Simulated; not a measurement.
A series of calculations on SiN2H9OCl

Part 1: Relaxation

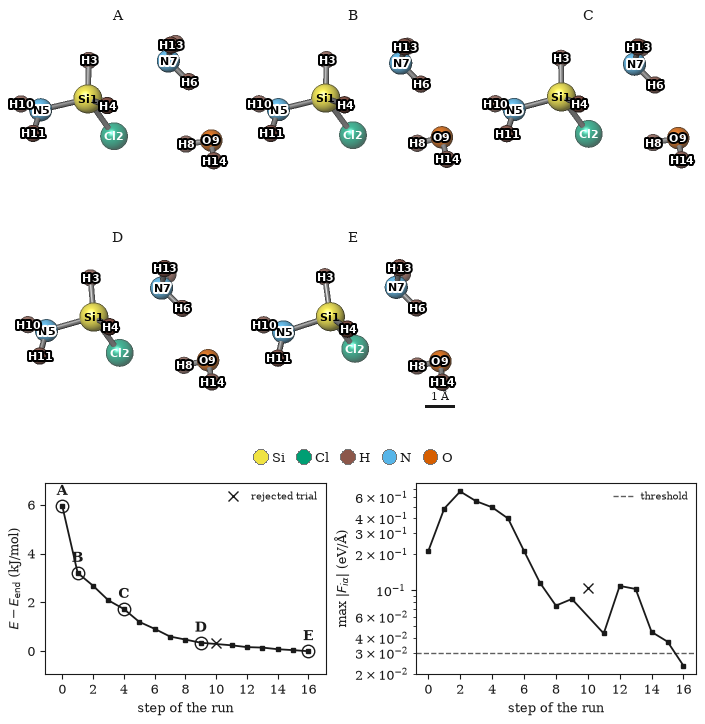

Frames of a relaxation of SiN₂H₉OCl, marked on the history of the run. Style: ball-and-stick. Shown face on.

The run was meant to prepare an end point of a later path (reaction) calculation, from a guessed geometry; whether the relaxed structure still is that end point isn't judged here.

Computed with RKS PBE0-D4/def2-mTZVP.

Input file:
```yaml
crystal:
  periodic: [false, false, false]
  atoms:
    - { symbol: Si, position_ang: [-0.830383, 0.525958, -1.061729] }
    - { symbol: Cl, position_ang: [-0.501132, -1.572141, -0.992966] }
    - { symbol: H, position_ang: [0.327296, 1.104556, -1.762392] }
    - { symbol: H, position_ang: [-1.114909, 0.942899, 0.32091] }
    - { symbol: "N", position_ang: [-2.211694, 0.9286, -1.985094] }
    - { symbol: H, position_ang: [1.656317, -0.013204, 1.470804] }
    - { symbol: "N", position_ang: [1.700349, 0.703807, 0.74886] }
    - { symbol: H, position_ang: [0.57395, -2.120523, 1.341891] }
    - { symbol: O, position_ang: [1.043434, -2.074915, 2.189007] }
    - { symbol: H, position_ang: [-2.194294, 0.850492, -2.99211] }
    - { symbol: H, position_ang: [-3.139089, 0.745142, -1.629485] }
    - { symbol: H, position_ang: [2.590921, 0.582871, 0.275993] }
    - { symbol: H, position_ang: [1.746943, 1.599662, 1.225839] }
    - { symbol: H, position_ang: [0.352289, -2.203204, 2.850374] }
basis:
  gaussian: { orbitals: def2-mTZVP }
hamiltonian:
  xc: pbe0
  dispersion: d4
relax:
  f_tol: 0.03
  max_steps: 50
```

Command:
```bash
dft run input.yaml --threads 4 --pin off --max-ram 5120MiB --backend cpu --events-out ev --progress --plain --runs-dir out
```

Q: What happens along the run?

A: The atom that moves furthest after the best rigid fit is H12 (0.45 Å). Largest moves by element: H 0.45 Å, Cl 0.41 Å, Si 0.31 Å, N 0.30 Å, O 0.25 Å. Some distances before and after: Si1–N7 3.117 → 2.522 Å, Si1–N5 1.710 → 1.728 Å, Si1–Cl2 2.125 → 2.139 Å. Among the angles between lasting bonds that change: H3–Si1–H4 119.2° → 125.8°, H3–Si1–N5 106.6° → 101.5°, Cl2–Si1–N5 112.0° → 107.5°. After 15 accepted moves (16 points after the start) the energy has fallen by 5.95 kJ/mol. The largest force component goes from 0.21 to 0.023 eV/Å. The line search rejected the trial step at point 10 of the run, counted from 0. From step 0 to 1: O9 moves most (0.19 Å), energy −2.74 kJ/mol. From step 1 to 4: H12 moves most (0.08 Å), energy −1.48 kJ/mol. From step 4 to 9: H12 moves most (0.21 Å), energy −1.38 kJ/mol. From step 9 to 16: H14 moves most (0.20 Å), energy −0.35 kJ/mol.

```
step  E − E(0), kJ/mol  largest force component, eV/Å      note
   0              0.00                         0.2133          
   1             -2.74                         0.4829          
   2             -3.27                         0.6711          
   3             -3.87                         0.5564          
   4             -4.22                         0.4950          
   5             -4.75                         0.3992          
   6             -5.04                         0.2138          
   7             -5.35                         0.1159          
   8             -5.48                         0.0747          
   9             -5.61                         0.0848          
  10             -5.60                         0.1039  rejected
  11             -5.71                         0.0437          
  12             -5.79                         0.1091          
  13             -5.81                         0.1029          
  14             -5.87                         0.0450          
  15             -5.91                         0.0373          
  16             -5.95                         0.0235
```

Part 2: Relaxation

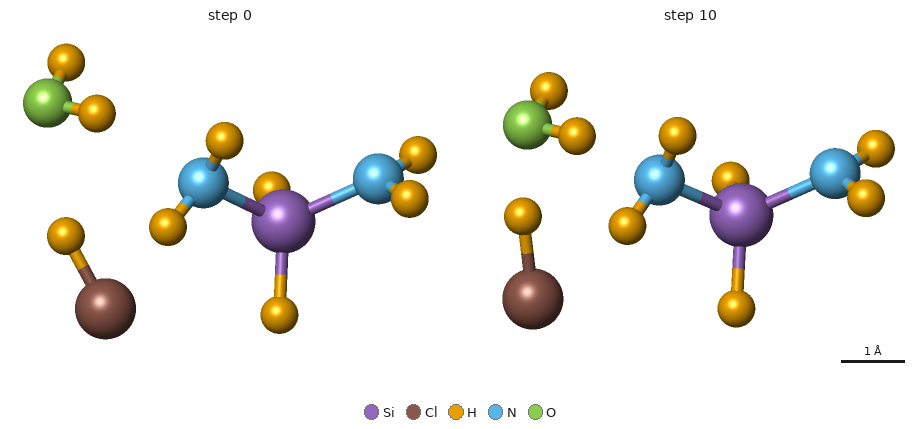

The structure of SiN$_{2}$H$_{9}$OCl before (left) and after (right) a relaxation, at one scale.

Style: ball-and-stick. Shown at a tilt.

The run was meant to prepare an end point of a later path (reaction) calculation, from a guessed geometry; whether the relaxed structure still is that end point isn't judged here.

The calculation used RKS PBE0-D4/def2-mTZVP.

The input:
```yaml
crystal:
  periodic: [false, false, false]
  atoms:
    - { symbol: Si, position_ang: [-0.620124, 0.33576, -0.970374] }
    - { symbol: Cl, position_ang: [0.792339, -2.770101, -0.584224] }
    - { symbol: H, position_ang: [-0.163978, -0.317315, -2.226009] }
    - { symbol: H, position_ang: [-1.547205, -0.552107, -0.228261] }
    - { symbol: "N", position_ang: [-1.516942, 1.791144, -1.19166] }
    - { symbol: H, position_ang: [0.978812, -0.518546, 1.933279] }
    - { symbol: "N", position_ang: [0.841138, 0.719551, -0.013066] }
    - { symbol: H, position_ang: [0.958089, -2.570438, 0.705922] }
    - { symbol: O, position_ang: [1.112461, -1.262244, 2.542585] }
    - { symbol: H, position_ang: [-1.235132, 2.510807, -1.840415] }
    - { symbol: H, position_ang: [-2.516011, 1.793868, -1.055025] }
    - { symbol: H, position_ang: [1.725328, 0.450344, -0.424431] }
    - { symbol: H, position_ang: [0.888363, 1.685275, 0.288846] }
    - { symbol: H, position_ang: [0.302862, -1.295998, 3.062735] }
basis:
  gaussian: { orbitals: def2-mTZVP }
hamiltonian:
  xc: pbe0
  dispersion: d4
relax:
  f_tol: 0.03
  max_steps: 50
output:
  orbitals: {}
```

Command:
```bash
dft run input.yaml --threads 4 --pin off --max-ram 5120MiB --backend cpu --events-out ev --progress --plain --runs-dir out
```

> What changed between the two?

The atom that moves furthest after the best rigid fit is H14 (0.58 Å). By element the largest moves are H 0.58 Å, Cl 0.55 Å, O 0.47 Å, N 0.11 Å, Si 0.11 Å. Near-neighbour distances that change, for instance: Cl2–H8 1.316 → 1.368 Å, Si1–N7 1.789 → 1.761 Å, H6–O9 0.971 → 0.998 Å. Over 9 accepted moves (10 points after the start) the energy falls by 7.19 kcal/mol. Largest force component: 0.73 eV/Å at the start, 0.025 eV/Å at the end. The line search rejected the trial step at point 4 of the run, counted from 0.

Part 3: Path

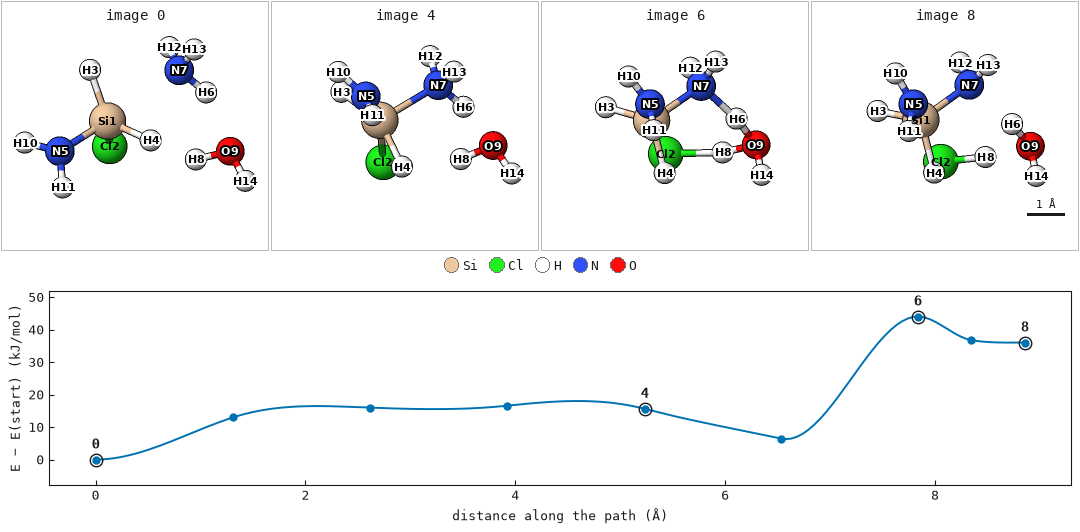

NEB run on SiN2H9OCl. Images are numbered from 0 (start) to 8 (end). The picture is a ball-and-stick view, seen at a tilt.

The calculation used RKS PBE0-D4/def2-mTZVP. Settings: 7 movable images; climbing image; force threshold 0.05 eV/Å; iteration limit 60; starting path through a guess of the saddle point.

> Read off the barrier and say what moves.

The path has more than one stage, and so few images may leave a stage unresolved. Breaking: H6–N7 (1.02 → 1.43 at the top → 1.78 Å), H8–O9 (0.97 → 1.13 at the top → 1.55 Å), Si1–Cl2 (2.14 → 3.32 at the top → 3.84 Å). Forming: Cl2–H8 (2.40 → 1.65 at the top → 1.37 Å), H6–O9 (2.08 → 1.11 at the top → 1.00 Å), Si1–N7 (2.52 → 1.80 at the top → 1.76 Å). Forward barrier 44.0 kJ/mol, backward barrier 8.0 kJ/mol, with image 6 at the top; the reaction energy is +36.0 kJ/mol. The profile has 2 maxima (images 3, 6) with a dip at image 5 (+6.5 kJ/mol), so the process runs in steps. The band converged in 26 iterations. The largest component of the band force went from 5 to 0.041 eV/Å. The climbing image converged on the top of the path. Its vibrational analysis gives one imaginary mode (457i cm⁻¹), as a transition state must have.

Wall time of the runs: PBE0-D4/def2-mTZVP relaxation (2 runs, 14 atoms), 45 to 68 s each; PBE0-D4/def2-mTZVP vibrational analysis, 3.5 min; PBE0-D4/def2-mTZVP path search (14 atoms), 11 min. They ran on 4 threads of Arm Neoverse N1. The times give a sense of scale, and aren't a controlled comparison. The hosts were shared, and the program was a development build.
